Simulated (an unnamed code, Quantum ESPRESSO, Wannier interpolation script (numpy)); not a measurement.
# Turning the moments of free-standing triangular Rh monolayer, spacing 2.603 A

Aim: see how the Hall vector of free-standing triangular Rh monolayer, spacing 2.603 A follows the direction of the moments.

Method: PBE, plane waves, spinors with spin–orbit coupling; Wannier interpolation on the unnamed code's states.

### 1. Set-up

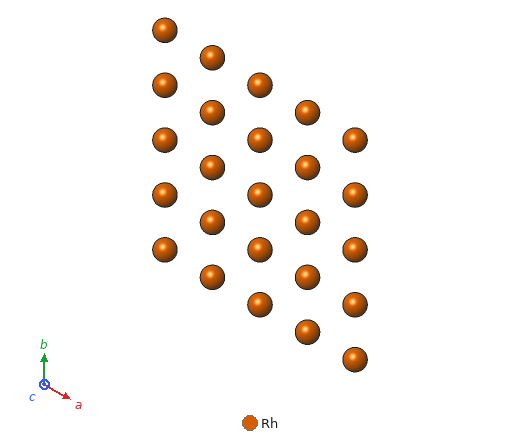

Start, viewed from above; rhodium orange. 4×4×1 cells are drawn. Some periodic images of atoms are drawn too.

The cell holds 1 atom: 1 Rh. Its edges and angles: a = 2.603 Å, b = 2.603 Å, c = 14.000 Å, α = 90.0°, β = 90.0°, γ = 120.0°. model lattice. Vacuum lies along c.

 

### 2. Self-consistent run, the unnamed code

Without spin–orbit coupling the anomalous Hall conductivity of a collinear magnet vanishes, so the run uses two-component states. It also sets the energy scale for the windows of the Wannier step. With the coupling on, the direction of the moments lowers the symmetry and decides which components may be finite. A path through the zone is solved too, as a test for the model.

Starting order: parallel moments, majority spin along (0.00, 0.00, 1.00).

Input file input.yaml:

```yaml
crystal:
  lattice:
    - [2.603, 0.0, 0.0]
    - [-1.3015, 2.254264, 0.0]
    - [0.0, 0.0, 14.0]
  atoms:
    - { symbol: Rh, position: [0.0, 0.0, 0.5], spin: 1.0, spin_axis: [0.0, 0.0, 1.0] }
kpoints:
  mp_grid: { grid: [9, 9, 1] }
  band_path:
    path:
      - [0.0, 0.0, 0.0]
      - [0.5000000105, -1.4e-08, 0.0]
      - [0.3333333403, 0.3333333124, 0.0]
      - [0.0, 0.0, 0.0]
    npoints: 15
scf:
  occupations: { method: fermi_dirac, width: 0.05 }
  n_extra_bands: 11
  max_iter: 120
hamiltonian:
  xc: pbe
  pseudopotentials: { kind: nc_fr }
magnetization:
  noncollinear: true
  spin_orbit: true
basis:
  ecutwfc: 960.0
output:
  write_bands: true
  eigenvalues: true
checkpoint:
  write: ck
```

Command:

```
$ dft run input.yaml --threads 2 --pin off --max-ram 6144MiB --backend cpu --events-out ev --progress --plain --runs-dir out
```

Numbers of over 12 decimals in the logs are rounded to 6 here.

What it wrote:

```text
Warning: basis.ecutwfc = 960 eV is below the records' recommended 1197.300995 eV, and the density's cutoff is lower with it unless basis.ecutrho_ratio is high enough to keep the records' density cutoff: compare with a run at a higher cutoff
scf.n_extra_bands = 11 over 17 filled bands (N_el = 17.0): the run solves 28 bands
Engine: dft, x86_64-unknown-linux-gnu
Pseudopotentials: kind: nc_fr
[...]
k-point 0: bands = [... 13 lower, -3.0131, -2.6781, -2.3981, -0.9371, -0.7525, -0.0467, 0.1496, 0.4540, ... 7 higher]
  k-point 1: bands = [... 13 lower, -2.9099, -2.4382, -2.2256, -1.7567, -1.0619, -0.9219, -0.0333, 1.4626, ... 7 higher]
  k-point 2: bands = [... 13 lower, -2.3837, -2.2447, -1.9331, -1.6481, -1.4539, -1.1066, -0.2544, 3.0649, ... 7 higher]
  k-point 11: bands = [... 13 lower, -2.9692, -2.7542, -2.5593, -1.6710, -0.6835, 8.4062, 8.5534, 8.6579, ... 7 higher]
[key lines of the parts left out:]
SCF converged after 16 iterations
Magnetization: |M| = 1.0160 μB,  M = (+0.0000, -0.0000, +1.0160) μB
Free energy (F): -3189.723944 eV
Fermi energy:    -0.805607 eV
```

Wall time 35 s (2 threads of Intel Xeon at 2.70GHz, shared host); peak memory 0.68 GiB.

Read from the output:

- Fermi energy: -0.8056 eV
- magnetization: 1.016 μB

The run ends ferromagnetic, in the typed pattern.

The cutoff lies under the one recommended for these potentials, to save time; total energies need not be converged at it.

### 3. Wannier functions

The dense sums are done on a tight-binding model made from this coarse mesh. The frozen window covers the Fermi energy, where the model has to be best; the outer window reaches high to give the trial orbitals states to project on.

Trial orbitals: Rh 5s, Rh 5p and Rh 4d (18 spinor functions). The windows are counted from the Fermi energy of the run before: outer to 38.0 eV above it, frozen to 3.0 eV.

input.yaml, the sections that differ from step 2:

```yaml
kpoints:
  mp_grid: { grid: [9, 9, 1] }
checkpoint:
  read: ck
  post_process_only: true
output:
  wannier:
    kmesh: [6, 6, 1]
    projections:
      - { species: Rh, l: s, shell: 5 }
      - { species: Rh, l: p, shell: 5 }
      - { species: Rh, l: d, shell: 4 }
    seedname: w
    disentanglement: { window: [-6.62, 37.19], frozen_window: [-6.62, 2.19] }
# crystal, scf, hamiltonian, magnetization, basis: as in step 2
```

What it wrote:

```text
[...]
Rh: the file doesn't list 5p, so it is added from the neutral free atom
[...]
Crystal: 1 atoms, lattice volume = 82.150 Å³
Basis set: ecut = 960 eV, 5627 PW (Γ)
Bands: 28, of which v1, the nominal top of the filled ones, is band 17 counted from 1 (16 counted from 0)
Symmetry: 12 space group operations + 12 with time reversal
[...]
k-points: 12 of 81 (time reversal used)
[...]
--- Band table (eV; the first three rows and the last of 12) ---
  k-point 0: bands = [... 13 lower, -3.0131, -2.6781, -2.3981, -0.9371, -0.7525, -0.0467, 0.1496, 0.4540, ... 7 higher]
  k-point 1: bands = [... 13 lower, -2.9099, -2.4382, -2.2256, -1.7567, -1.0619, -0.9219, -0.0333, 1.4626, ... 7 higher]
  k-point 2: bands = [... 13 lower, -2.3837, -2.2447, -1.9331, -1.6481, -1.4539, -1.1066, -0.2544, 3.0649, ... 7 higher]
  k-point 11: bands = [... 13 lower, -2.9692, -2.7542, -2.5593, -1.6710, -0.6835, 8.4062, 8.5534, 8.6579, ... 7 higher]
[key lines of the parts left out:]
Magnetization: |M| = 1.0160 μB,  M = (-0.0000, -0.0000, +1.0160) μB
Free energy (F): -3189.723944 eV
Fermi energy:    -0.805607 eV
```

It took 1.9 min on 2 threads; peak memory 1.1 GiB; 3.5 min of CPU time.

The run warns that some states missed the solver's threshold; the test on the path below shows whether that reached the model.

The run wrote the overlaps, projections and energies for the next step.

### 4. Sums over the zone

Now the model is summed over the zone. Several meshes show the convergence; the finer ones use the symmetry of the state to skip equivalent points.

A script picks the subspace from the projections, lowers the spread by a short descent, and takes spin and orbital operators from the orthonormalised projections. Pairs of states closer than 0.02 eV are damped in the spin and orbital sums (the key broadening serves the optics alone). Meshes are rounded to multiples of the Wannier mesh, and the results are averaged over the point group, which imposes its zeros and equalities. The tops of the windows are set anew from the energies on the Wannier mesh. The key l_leaves_out drops the listed p shells from the orbital operator. The cell holds 14.0 Å along the normal, vacuum included. Logs give S/cm of that cell; tables and results give the sheet's conductance, and components with a current or field along the normal have no meaning. The axis is that of the majority spin, which the programs print as a positive magnetization.

Input file berry.in:

```
seed = w
model = projections
fermi_energy = -0.80561
temperature = 300
threads = 2
electrons = 9
moments = -0.000 0.000 0.854
meshes = 72 72 1  156 156 1  234 234 1
reduce_mesh = true
outer_window = -6.62 37.01
frozen_window = -6.62 2.19
subspace_iterations = 15
spread_steps = 150
start = atomic
l_leaves_out = 2  # p shells of the metals
broadening = 0.2
plane = -0.5 -0.5 -0.0  1 0 0  0 1 0
plane_points = 61
node_window = 0.2
node_mesh = 14
tight_binding_limit = true
bands_file = bands.tsv
path = 0 0 0  0.50000001 -1.4e-08 0  0.33333334 0.33333331 0  0 0 0
check_window = 1.5
```

Command:

```
$ python berry.py berry.in
```

What it wrote:

```text
Wannier interpolation of Berry-phase quantities

 bands 104, functions 18, k-points 36 (6 6 1), neighbours 8
 states in the outer window: 86 to 95; frozen: 10 to 14
 subspace: Omega_I = 14.9961 A^2 after 15 iterations; least singular value of the projections 4.06e-02; spread descent 150 steps; share on the trial orbitals 0.9312
 total spread 19.7715 A^2
   n      centre (A)                     spread (A^2)
   1   -0.0462   -0.0195    6.1134     1.1175
   2    0.0207   -0.0274    6.1344     1.1403
   3    0.0076    0.0233    7.9085     1.1238
   4   -0.0156    0.0059    7.9449     1.1618
   5    0.5259   -0.0469    6.8259     1.2711
   6   -0.5292   -0.0253    6.8461     1.2743
[...]
sums are averaged over 24 operations of the point group (12 with time reversal)
 Fermi level of the model for 9 electrons at 300 K: -0.8523 eV (-47 meV from the typed one)

 bands on the path within 1.5 eV of the Fermi level: miss against the run's own, r.m.s. 22.9 meV, largest 210 meV (462 levels)
 model ready after 7 s

 anomalous Hall conductivity at the Fermi level (S/cm)
   mesh            T = 0: yz          zx          xy    |  T: yz          zx          xy       seconds   points summed
   72   72    1          0.0         0.0      -274.7  |         0.0         0.0      -237.1       2.6      5184
  156  156    1          0.0         0.0      -242.2  |         0.0         0.0      -202.8       1.6      2520
  234  234    1          0.0         0.0      -233.3  |         0.0         0.0      -206.1       3.8      5292
 mesh 72 72 1: spin Hall z:xy x:yz y:zx     302.7      -1.3       8.7; orbital    1002.4    -264.8    -134.4; Nernst   0.000   0.000  -0.900
 mesh 156 156 1: spin Hall z:xy x:yz y:zx     311.5      -1.3       5.5; orbital    1012.8    -265.0    -133.6; Nernst   0.000   0.000  -1.169
 mesh 234 234 1: spin Hall z:xy x:yz y:zx     312.7      -1.3       5.5; orbital    1013.8    -265.0    -133.1; Nernst   0.000   0.000  -1.292
 without the off-diagonal position elements, mesh 156 156 1, at T:         0.0         0.0      -205.8
 largest part removed by the averaging on the shifted mesh 72 72 1 (noise of model and mesh): ahc 0, shc 13, ohc 35

 at the Fermi level, T = 300 K: states below 9.000, density of states 2.246 /eV a cell
 anomalous Nernst conductivity yz zx xy (A/(m K)):     0.000     0.000    -1.292
 plasma energies xx yy zz (eV):    5.046    5.046    0.000
 spin moment of the model (muB):    0.000    0.000    1.149
 orbital moment about the atoms (muB):   0.0000   0.0000   0.0516
 spin Hall conductivity ((hbar/e) S/cm); rows current, columns field
   x         0.0        0.0        0.0
             0.0        0.0       -1.3
             0.0       -5.5        0.0
   y         0.0        0.0        1.3
             0.0        0.0        0.0
             5.5        0.0        0.0
   z         0.0      312.7        0.0
          -312.7        0.0        0.0
             0.0        0.0        0.0
 orbital (atom-centred) Hall conductivity ((hbar/e) S/cm); rows current, columns field
   x         0.0        0.0        0.0
             0.0        0.0     -265.0
             0.0      133.1        0.0
   y         0.0        0.0      265.0
             0.0        0.0        0.0
          -133.1        0.0        0.0
   z         0.0     1013.8        0.0
         -1013.8        0.0        0.0
             0.0        0.0        0.0
[...]
curvature map on 61 x 61 points: largest |Omega| x y z (A^2)        0.2        0.2      257.8

 touching points of neighbouring bands within 0.2 eV: 1 found (0 s; the search isn't exhaustive)
    k (fractional)              lower band  E-EF (eV)  Chern number
  -0.0157   0.3276   0.0000        9       0.172 line or unresolved

 done after 17 s
```

The job ended after 18 s (2 threads; peak memory 0.28 GiB; 25 s of CPU time).

The model's spin moment lies too far from the self-consistent one (limit: 5 % plus 0.06 μB), so its sums are not taken as properties.

This step gave:

```
least singular value of the projections            : 0.04063
miss along the path near the Fermi energy, r.m.s.  : 0.02290 eV
miss along the path near the Fermi energy, largest : 0.2097 eV
```

### 5. The state with spin–orbit coupling, the unnamed code

The moments are set along another axis, and the chain is run anew.

Starting order: parallel moments, majority spin along (1.00, 0.00, 0.00).

input.yaml, the sections that differ from step 3:

```yaml
crystal:
  lattice:
    - [2.603, 0.0, 0.0]
    - [-1.3015, 2.254264, 0.0]
    - [0.0, 0.0, 14.0]
  atoms:
    - { symbol: Rh, position: [0.0, 0.0, 0.5], spin: 1.0, spin_axis: [1.0, 0.0, 0.0] }
kpoints:
  mp_grid: { grid: [9, 9, 1] }
  band_path:
    path:
      - [0.0, 0.0, 0.0]
      - [0.5000000105, -1.4e-08, 0.0]
      - [0.3333333403, 0.3333333124, 0.0]
      - [0.0, 0.0, 0.0]
    npoints: 15
output:
  write_bands: true
  eigenvalues: true
checkpoint:
  write: ck
# scf, hamiltonian, magnetization, basis: as in step 3
```

Command:

```
$ dft run input.yaml --threads 2 --pin off --max-ram 6144MiB --backend cpu --events-out ev --progress --plain --runs-dir out
```

What it wrote:

```text
[...]
Crystal: 1 atoms, lattice volume = 82.150 Å³
Basis set: ecut = 960 eV, 5627 PW (Γ)
Bands: 28, of which v1, the nominal top of the filled ones, is band 17 counted from 1 (16 counted from 0)
Symmetry: 4 space group operations + 4 with time reversal
[...]
k-points: 25 of 81
Projection manifold: j_resolved (fully-relativistic pseudo-atomic orbitals)
[...]
k-point 0: bands = [... 13 lower, -2.8018, -2.8000, -2.3950, -0.8560, -0.8456, 0.0606, 0.0643, 0.4586, ... 7 higher]
  k-point 1: bands = [... 13 lower, -2.8462, -2.4656, -2.2054, -1.7721, -1.0805, -0.8905, -0.0374, 1.4680, ... 7 higher]
  k-point 2: bands = [... 13 lower, -2.3107, -2.3078, -1.9441, -1.6297, -1.4615, -1.1079, -0.2560, 3.0700, ... 7 higher]
  k-point 24: bands = [... 13 lower, -2.9131, -2.0698, -1.6259, -1.2576, -0.7795, 2.3530, 2.7101, 6.2500, ... 7 higher]
[key lines of the parts left out:]
SCF converged after 16 iterations
Magnetization: |M| = 0.9998 μB,  M = (+0.9998, +0.0000, +0.0000) μB
Free energy (F): -3189.727401 eV
Fermi energy:    -0.809929 eV
```

Run time: 43 s. Hardware: 2 threads; peak memory 0.77 GiB.

Read from the output:

```
Fermi energy  : -0.8099 eV
magnetization : 0.9998 μB
```

The run ends ferromagnetic, in the typed pattern.

### 6. Wannier functions

The Wannier step is made anew for this run.

Trial orbitals: Rh 5s, Rh 5p and Rh 4d (18 spinor functions). The windows are counted from the Fermi energy of the run before: outer to 38.0 eV above it, frozen to 3.0 eV.

input.yaml, the sections that differ from step 5:

```yaml
kpoints:
  mp_grid: { grid: [9, 9, 1] }
checkpoint:
  read: ck
  post_process_only: true
output:
  wannier:
    kmesh: [6, 6, 1]
    projections:
      - { species: Rh, l: s, shell: 5 }
      - { species: Rh, l: p, shell: 5 }
      - { species: Rh, l: d, shell: 4 }
    seedname: w
    disentanglement:
      window: [-6.62, 37.19]
      frozen_window: [-6.62, 2.19]
      conv_tol: 1.0e-07
      mix: 1.0
    minimise: true
    conv_tol: 1.0e-05
    max_iter: 1500
    write_tb: true
    ahc: { kmesh: [24, 24, 1], sigma_tolerance_s_per_cm: 25.0 }
# crystal, scf, hamiltonian, magnetization, basis: as in step 5
```

What it wrote:

```text
[...]
Rh: the file doesn't list 5p, so it is added from the neutral free atom
[...]
Crystal: 1 atoms, lattice volume = 82.150 Å³
Basis set: ecut = 960 eV, 5627 PW (Γ)
Bands: 28, of which v1, the nominal top of the filled ones, is band 17 counted from 1 (16 counted from 0)
[... 1 set-up line left out ...]
[...]
k-points: 25 of 81
[...]
k-point 2: bands = [... 13 lower, -2.3107, -2.3078, -1.9441, -1.6297, -1.4615, -1.1079, -0.2560, 3.0700, ... 7 higher]
  k-point 24: bands = [... 13 lower, -2.9131, -2.0698, -1.6259, -1.2576, -0.7795, 2.3530, 2.7101, 6.2500, ... 7 higher]
Wannier search: line search 1 of at most 1500: gauge-dependent spread (as the search counts it) 10.1200244 Å², largest recent change 2.7e0 Å² and fall left 1.1e-1 Å² against conv_tol 1.0e-5 Å², 0 stops escaped
[key lines of the parts left out:]
Magnetization: |M| = 0.9998 μB,  M = (+0.9998, +0.0000, -0.0000) μB
Free energy (F): -3189.727401 eV
Fermi energy:    -0.809929 eV
```

Run time: 2.1 min. Hardware: 2 threads; peak memory 1.1 GiB; 4.1 min of CPU time.

This step gave:

| Quantity | Value |
| --- | --- |
| gauge-invariant spread | 15.81 Å² |
| total spread | 20.17 Å² |
| line searches of the spread | 71 |
| subspace iterations | 108 |
| mean miss of frozen states between mesh points | 0.01174 eV |

The run warns that some states missed the solver's threshold; the test on the path below shows whether that reached the model.

### 7. Berry-phase sums

The script again builds its own model from the overlaps and sums it.

berry.in: that of step 4 with these lines changed.

```diff
@@ -2,3 +2,3 @@
 model = projections
-fermi_energy = -0.80561
+fermi_energy = -0.80993
 temperature = 300
@@ -6,3 +6,3 @@
 electrons = 9
-moments = -0.000 0.000 0.854
+moments = 0.841 0.000 0.000
 meshes = 72 72 1  156 156 1  234 234 1
@@ -15,3 +15,3 @@
 l_leaves_out = 2  # p shells of the metals
-broadening = 0.2
+broadening = 0.1
 plane = -0.5 -0.5 -0.0  1 0 0  0 1 0
```

Command:

```
$ python berry.py berry.in
```

What it wrote:

```text
Wannier interpolation of Berry-phase quantities

 bands 104, functions 18, k-points 36 (6 6 1), neighbours 8
 states in the outer window: 86 to 95; frozen: 10 to 14
 subspace: Omega_I = 14.9957 A^2 after 15 iterations; least singular value of the projections 4.07e-02; spread descent 150 steps; share on the trial orbitals 0.9312
 total spread 19.5465 A^2
   n      centre (A)                     spread (A^2)
   1   -0.0915   -0.4428    7.6087     1.1979
   2    0.0117    0.0998    6.1558     1.1239
   3    0.0347   -0.4595    6.3429     1.2031
   4   -0.0113    0.0059    7.9465     1.1494
   5   -0.4831   -0.0138    6.9757     1.2104
   6   -0.5272    0.0242    6.8417     1.2560
[...]
sums are averaged over 8 operations of the point group (4 with time reversal)
 Fermi level of the model for 9 electrons at 300 K: -0.8645 eV (-55 meV from the typed one)

 bands on the path within 1.5 eV of the Fermi level: miss against the run's own, r.m.s. 21.1 meV, largest 162 meV (462 levels)
 model ready after 7 s

 anomalous Hall conductivity at the Fermi level (S/cm)
   mesh            T = 0: yz          zx          xy    |  T: yz          zx          xy       seconds   points summed
   72   72    1         -4.2         0.0         0.0  |        -3.4         0.0         0.0       2.0      5184
  156  156    1         -4.1         0.0         0.0  |        -3.3         0.0         0.0       2.8      6588
  234  234    1         -4.1         0.0         0.0  |        -3.3         0.0         0.0       5.6     14400
 mesh 72 72 1: spin Hall z:xy x:yz y:zx     852.8       3.1     -10.1; orbital    1043.3    -259.9    -136.6; Nernst  -0.023   0.000   0.000
 mesh 156 156 1: spin Hall z:xy x:yz y:zx     809.9       3.1     -11.5; orbital    1085.5    -259.9    -135.8; Nernst  -0.022   0.000   0.000
 mesh 234 234 1: spin Hall z:xy x:yz y:zx     811.8       3.1     -11.4; orbital    1085.8    -259.9    -136.1; Nernst  -0.022   0.000   0.000
 without the off-diagonal position elements, mesh 156 156 1, at T:        -0.3         0.0         0.0
 largest part removed by the averaging on the shifted mesh 72 72 1 (noise of model and mesh): ahc 4, shc 21, ohc 27

 at the Fermi level, T = 300 K: states below 9.000, density of states 2.238 /eV a cell
 anomalous Nernst conductivity yz zx xy (A/(m K)):    -0.022     0.000     0.000
 plasma energies xx yy zz (eV):    4.829    4.889    0.000
 spin moment of the model (muB):    1.141    0.000    0.000
 orbital moment about the atoms (muB):   0.2913   0.0000   0.0000
 spin Hall conductivity ((hbar/e) S/cm); rows current, columns field
   x         0.0        0.0        0.0
             0.0        0.0        3.1
             0.0       -8.3        0.0
   y         0.0        0.0        0.6
             0.0        0.0        0.0
           -11.4        0.0        0.0
   z         0.0      811.8        0.0
          -613.6        0.0        0.0
             0.0        0.0        0.0
 orbital (atom-centred) Hall conductivity ((hbar/e) S/cm); rows current, columns field
   x         0.0        0.0        0.0
             0.0        0.0     -259.9
             0.0      123.6        0.0
   y         0.0        0.0      263.4
             0.0        0.0        0.0
          -136.1        0.0        0.0
   z         0.0     1085.8        0.0
         -1108.2        0.0        0.0
             0.0        0.0        0.0
[...]
curvature map on 61 x 61 points: largest |Omega| x y z (A^2)        1.0        0.6       24.6

 touching points of neighbouring bands within 0.2 eV: 2 found (0 s; the search isn't exhaustive)
    k (fractional)              lower band  E-EF (eV)  Chern number
   0.0331   0.4653   0.0000        7       0.157 line or unresolved
  -0.0085   0.0042   0.0000        9       0.008 line or unresolved

 done after 20 s
```

Elapsed: 20 s, on 2 threads; peak memory 0.28 GiB.

The model's spin moment lies too far from the self-consistent one (limit: 5 % plus 0.06 μB), so its sums are not taken as properties.

Numbers from this step:

```yaml
least_singular_value_of_the_projections: 0.04067
miss_along_the_path_near_the_fermi_energy_r_m_s: 0.02106 eV
miss_along_the_path_near_the_fermi_energy_largest: 0.1624 eV
```

### 8. Outcome

```json
{
  "comparison": "none obtained"
}
```

**Reading.** Fewer than two runs gave values that stand (spin along (0.00, 0.00, 1.00): the model's moment is off and spin along (1.00, 0.00, 0.00): the model's moment is off), so the series gives no comparison.

[Logs and program files are shortened in this print: banners, set-up blocks, solver, clock and traceback lines can be left out without a mark of their own.]

[Logs are printed without paths, hosts, clocks, repeated set-up lines and the standing remarks that a program may print on its own settings, such as how far it seeks lower states.]

[Hosts, paths, dates, database ids (printed as entryN), source tags and the programs' standing remarks are cut or masked in the printed files.]

[Where a cell is said to come from a database of computed structures, the database is the Materials Project.]

[Lattice constants of own cells that a recipe calls measured were typed without a cited source.]

[This study's Quantum ESPRESSO runs used version 7.5.]
